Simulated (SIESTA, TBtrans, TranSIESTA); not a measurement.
# two Ag(100) faces with their outer planes 3.7 Å apart: current against bias, fitted and tested on a withheld row

System: two Ag(100) faces with their outer planes 3.7 Å apart, 12 Ag in the cell. Cell as run: a = 2.934, b = 2.934, c = 26.525 Å, angles 90.0, 90.0, 90.0°, 12 atoms.

Method: PBEsol, numerical atomic orbitals (DZP), PseudoDojo norm-conserving files converted to PSML; open system by non-equilibrium Green functions (SIESTA 5.4.2, TranSIESTA 5.4.2 and TBtrans 5.4.2). The geometry stands as built, unrelaxed.

Current through one cell, both spins, from the zero-bias transmission.

Results; the value marked ? is withheld:

| bias (V) | current (μA) |
| --- | --- |
| 0 | 0.00 |
| 0.25 | 7.57 |
| 0.5 | ? |
| 0.75 | 22.73 |
| 1 | 30.32 |
| 1.25 | 37.90 |
| 1.5 | 45.40 |

Choose a law, fit it, and give the withheld current (bias = 0.5 V).

**Law.** With a transmission fixed at zero bias and a window split evenly, the current is odd in the bias: the first term is the conductance and the next ones follow the change of the transmission across the window. In symbols, I = c1 V + c3 V³ + c5 V⁵, with current in μA.

**Fit.** Least squares on 5 rows gives c1 = 30.2584, c3 = 0.11425 and c5 = -0.049026.

| bias (V) | computed | fit | computed − fit |
| --- | --- | --- | --- |
| 0.25 | 7.57 | 7.566 | 0.004 |
| 0.75 | 22.73 | 22.730 | 0.000 |
| 1 | 30.32 | 30.324 | -0.004 |
| 1.25 | 37.90 | 37.897 | 0.003 |
| 1.5 | 45.40 | 45.401 | -0.001 |

In this fit the linear term is a conductance of 0.391 G₀ (G₀ = 77.48 μS).

**Prediction.** At bias = 0.5 V the law predicts 15.142 μA. The computed value is 15.15 μA, 0.008 above the prediction (0.1 % of it). The row lies between fitted rows, so this is an interpolation. The miss is 2.9 times the rms residual of the fit, 0.003.

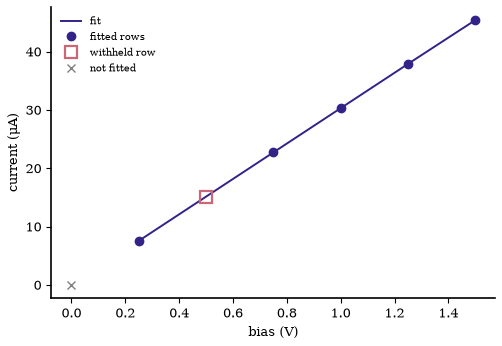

The rows, the fitted law and the withheld row.

Measured cost of this study's runs, whether or not they are used above (TBtrans, transmission, PBEsol, Ag, 12 atoms, k-mesh 10×10×2, basis DZP, transverse mesh 18×18): 6 runs, 66 to 68 s each, on 8 MPI ranks of Arm Neoverse V2, shared host.

Each time is that of one step. Some steps read the files of earlier runs, which need not all be listed here.

[Hosts, paths, dates, database ids (printed as entryN), source tags and the programs' standing remarks are cut or masked in the printed files.]
